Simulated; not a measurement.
# Single-point calculation of LaAg

The run: single-point calculation of LaAg (Pm-3m, 2 atoms in the cell). Method and program: DFT, PBE, plane waves, PAW, no spin polarisation.

The structure was built on a prototype by a generator; it need not be a known phase. Figures and captions count atoms from 1; the log counts them from 0 in places.

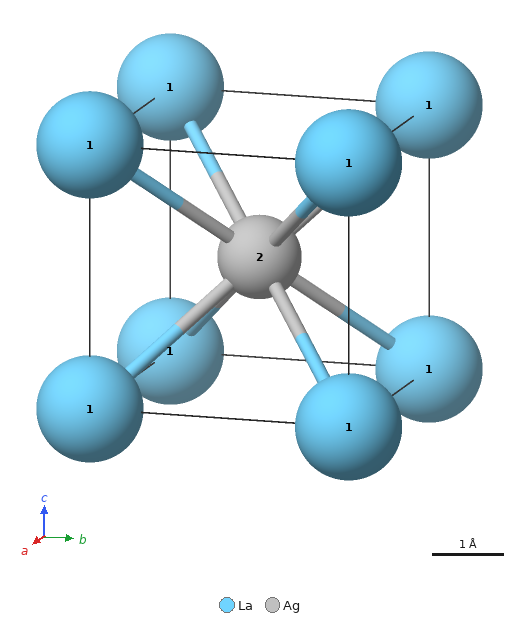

Fig. 1: The input geometry (ball-and-stick view of the cell of the calculation, set on other vectors, seen slightly off an axis; atoms are numbered from 1 in the order of the input). An atom can appear more than once, as a periodic image. Near neighbours in the periodic cell (some may lie outside the picture): La has 8 Ag at 3.32 Å; Ag has 8 La at 3.32 Å.

## Input file
```yaml
crystal:
  lattice:
    - [3.8306450249, 0.0, 0.0]
    - [0.0, 5.4173501468, 0.0]
    - [0.0, 2.7086750734, 2.7086750734]
  atoms:
    - { symbol: La, position: [0.0, 0.0, 0.0] }
    - { symbol: Ag, position: [0.5, 0.5, 0.0] }
basis:
  ecutwfc: 420
kpoints:
  mp_grid: { grid: [9, 7, 13] }
hamiltonian:
  xc: pbe
scf:
  occupations: { method: gaussian, width: 0.1 }
  lower_state_search: standard
output:
  forces: true
  eigenvalues: true
  stress: true
```

Launch command:
```bash
dft run input.yaml --threads 4 --pin off --max-ram 10240MiB --backend cpu --events-out ev --progress --plain --runs-dir out
```

## The program's output
```
Warning: crystal.symmetry: narrowed to the stabiliser of the k-point mesh — unitary ops 48 → 4; excluded 44 operations that carry a point of the 9×7×13 mesh (shift [0, 0, 0]) off the mesh (the run samples exactly the mesh kpoints.mp_grid names, as under crystal.symmetry.detect: false, and its converged state has the mesh's symmetry, not the crystal's; ε∞, the Born charges and the force constants of a linear response (`dielectric:` by the response, `phonons.method: dfpt`) are averaged over those of the crystal's operations that the state keeps within a tolerance, where `mesh_tensors`, `unaveraged_element` or `gamma_mean_max_change_ev_ang2` stands beside them; a row that `dielectric.field_direction` solves alone is averaged likewise, with nothing beside; a Γ-centred mesh of equal divisions is mapped onto itself by every operation and keeps the whole group, as does a half-shifted one under kpoints.further_shifts: images)
Engine: dft, aarch64-unknown-linux-gnu
Pseudopotentials: kind: paw
Pseudopotential: La, paw, valence charge 11, recommended cutoff 420 eV (normal), La.paw
Pseudopotential: Ag, paw, valence charge 19, recommended cutoff 420 eV (normal), Ag.paw
Functional definition: PBE
  parameter kappa = 0.804
  parameter beta = 0.06672455060314922
  exchange = pbe_x(kappa = kappa, mu = beta*pi^2/3)
  correlation = pbe_c(beta = beta)
Crystal: 2 atoms, lattice volume = 56.210 Å³
Basis set: ecut = 420 eV, 1045 PW (Γ), exchange–correlation on 54×80×54 points (8 copies of the dense FFT grid, shifted against one another)
Bands: 19, of which v1, the nominal top of the filled ones, is band 15 counted from 1 (14 counted from 0)
Symmetry: 4 space group operations
k-points: 230 of 819
Non-local potential: La, projectors of the file, l = 0: 3, l = 1: 2, l = 2: 2, l = 3: 3
Non-local potential: Ag, projectors of the file, l = 0: 3, l = 1: 2, l = 2: 2, l = 3: 1
PAW form: soft (Blöchl's): semilocal exchange-correlation on the pseudo side does not see the compensation charge
PAW one-centre angular grid: La, 590 points (default); XC on 64 Gauss nodes
PAW one-centre angular grid: Ag, 590 points (default); XC on 64 Gauss nodes
Initial density: superposition of atomic densities (neutral atoms: chi_scale 0, normalization atom), corrected by the library's trained network
Initial wavefunctions: pseudopotential atomic-orbital guess
Functional: x = pbe(κ = 0.804, μ = 0.2195149727645171), c = pbe(β = 0.06672455060314922)
SCF iter   1: F=—  HF=-13841.186569 eV  |F-HF|=—  |Δ(HF+E_count)|=         —  Δρ=2.42e-3  dr2=5.27e-3  ethr=1.77e-3  ⟨swp⟩=3.3  Hψ=16592  notcnv=0
preconditioner: auto → Kerker (q_TF=auto, 2.457 Å⁻¹)  [metal: Δε(μ)=0.013 eV  Ē_g=8.806 eV  σ=0.100 eV  W_gap=0.08  n_scr=18 (ndim 8)  ℏωp=22.1 eV  f_vac=0.000  D(μ)=1.89/eV (n_scr^D=18)]
SCF iter   2: F=—  HF=-13841.185913 eV  |F-HF|=—  |Δ(HF+E_count)|=   6.56e-4  Δρ=1.65e-3  dr2=2.45e-3  ethr=1.76e-5  ⟨swp⟩=2.3  Hψ=9116  notcnv=0
SCF iter   3: F=—  HF=-13841.185418 eV  |F-HF|=—  |Δ(HF+E_count)|=   4.96e-4  Δρ=3.52e-4  dr2=7.43e-5  ethr=8.16e-6  ⟨swp⟩=2.9  Hψ=7160  notcnv=0
SCF iter   4: F=—  HF=-13841.185413 eV  |F-HF|=—  |Δ(HF+E_count)|=   4.53e-6  Δρ=1.37e-4  dr2=7.32e-6  ethr=2.48e-7  ⟨swp⟩=2.0  Hψ=7060  notcnv=0
SCF iter   5: F=—  HF=-13841.185417 eV  |F-HF|=—  |Δ(HF+E_count)|=   3.35e-6  Δρ=3.77e-5  dr2=7.74e-7  ethr=2.44e-8  ⟨swp⟩=2.3  Hψ=7386  notcnv=0
SCF iter   6: F=-13841.185417 eV  HF=-13841.185417 eV  |F-HF|=2.77e-8  |Δ(HF+E_count)|=   1.66e-7  Δρ=8.38e-6  dr2=3.50e-8  ethr=3.33e-10  ⟨swp⟩=7.8  Hψ=22470  notcnv=0
SCF 1 converged in 6 iterations: F = -13841.185417 eV  dr2 = 3.50e-8
  greatest PAW one-centre occupation: 1.001 electrons in one spin orbital (limit 2), on the Ag atom at site 1 (counted from 0), in its partial waves of l = 0
SCF converged after 6 iterations
Free energy (F): -13841.185417 eV
Harris-Foulkes:  -13841.185417 eV  (|F-HF|=2.77e-8)
Internal energy: -13841.175555 eV  (E = F + TS)
E sigma→0 (E₀):  -13841.180486 eV
Entropy (-TS):   -0.009862 eV (-4.931 meV/atom)
Fermi energy:    12.657660 eV
--- Per-component energies (eV) ---
  E_band       = -360.318083
  E_kinetic    = 718.118754
  E_local      = -3386.280181  (includes V_loc(G=0)·N_el)
  E_nonlocal   = 173.694276
  E_hartree    = 1495.004284
  E_xc         = -323.972352
  E_vxc        = -382.070521  (∫ρ·V_xc dr)
  E_paw        = -9317.297442  (= ΣΔE_a)
  E_vpaw       = -473.786897  (= ΣTr[D̂ρ^β])
  E_aug_tail   = 0.000309  (compensation charges beyond the density's cutoff)
  E_ewald      = -3200.443202
  E_smearing   = -0.009862  (= −TS)
  E_closure    = 0.000000  (closes the sum)
  Σ components = -13841.185417   (vs F -13841.185417, Δ=0.00e0)
--- Forces (eV/Å), atoms counted from 1 ---
  atom   1  La     0.00000000     0.00000000     0.00000000
  atom   2  Ag     0.00000000     0.00000000     0.00000000
  max |Σ_I F_I| component: 0.00e0 eV/Å
--- Stress (GPa, compression-positive) ---
        0.079836       0.000000       0.000000
        0.000000      -0.021809       0.066957
        0.000000       0.066957       0.055576
  P = ⅓ Tr σ = 0.0379 GPa (0.379 kbar)
--- Band table (eV; the first three rows and the last of 230) ---
  k-point 0: bands = ["-79.6373", "-43.0925", "-43.0913", "-43.0901", "-20.5363", "-3.9303", "-3.9296", "-3.9289", "7.5219", "7.5238", "7.5256", "8.1084", "8.1090", "8.1103", "12.8187", "12.8193", "14.0774", "14.0785", "14.0786"]
  k-point 1: bands = ["-79.6373", "-43.0926", "-43.0914", "-43.0901", "-20.5304", "-3.9724", "-3.9637", "-3.9239", "7.5598", "7.5819", "7.7058", "8.0939", "8.1109", "8.1254", "12.8248", "12.8835", "14.0088", "14.0690", "14.0789"]
  k-point 2: bands = ["-79.6372", "-43.0929", "-43.0917", "-43.0901", "-20.5140", "-4.0831", "-4.0555", "-3.9072", "7.6428", "7.7393", "7.9524", "8.0516", "8.1495", "8.3754", "12.8416", "13.0732", "13.7327", "14.0239", "14.0795"]
  k-point 229: bands = ["-79.6372", "-43.0943", "-43.0919", "-43.0912", "-20.4341", "-4.4755", "-4.4547", "-3.8465", "7.6446", "7.6522", "7.8575", "7.8600", "8.4478", "10.1300", "13.0711", "13.2701", "13.6865", "14.0524", "14.0707"]
```

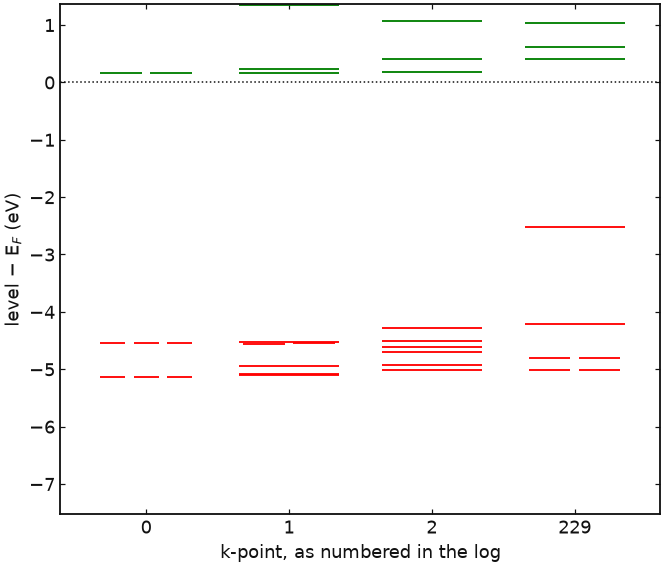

Fig. 2: Kohn–Sham levels near the Fermi level (dotted) at the few k-points that the log prints; levels within 0.02 eV of each other stand side by side. The system is metallic on the full mesh.

## Summary

```tsv
quantity	value
outcome	converged
space group (tolerance 0.01 Å)	Pm-3m (221)
electrons treated	30
free energy	−13841.1854 eV
Fermi energy	12.658 eV
gap on the k-point mesh	none (metallic)
pressure	0.04 GPa
largest force (length of the vector)	under 0.001 eV/Å
hardware	4 threads of Arm Neoverse V2, 24 GiB of memory available, shared host
wall time	3.6 s (CPU time 14 s)
peak memory	0.51 GiB
```

## Remarks

Settings chosen away from the usual ones: scf.lower_state_search set to standard. Warnings of the run: the k-point mesh lowers the symmetry that the run can use.
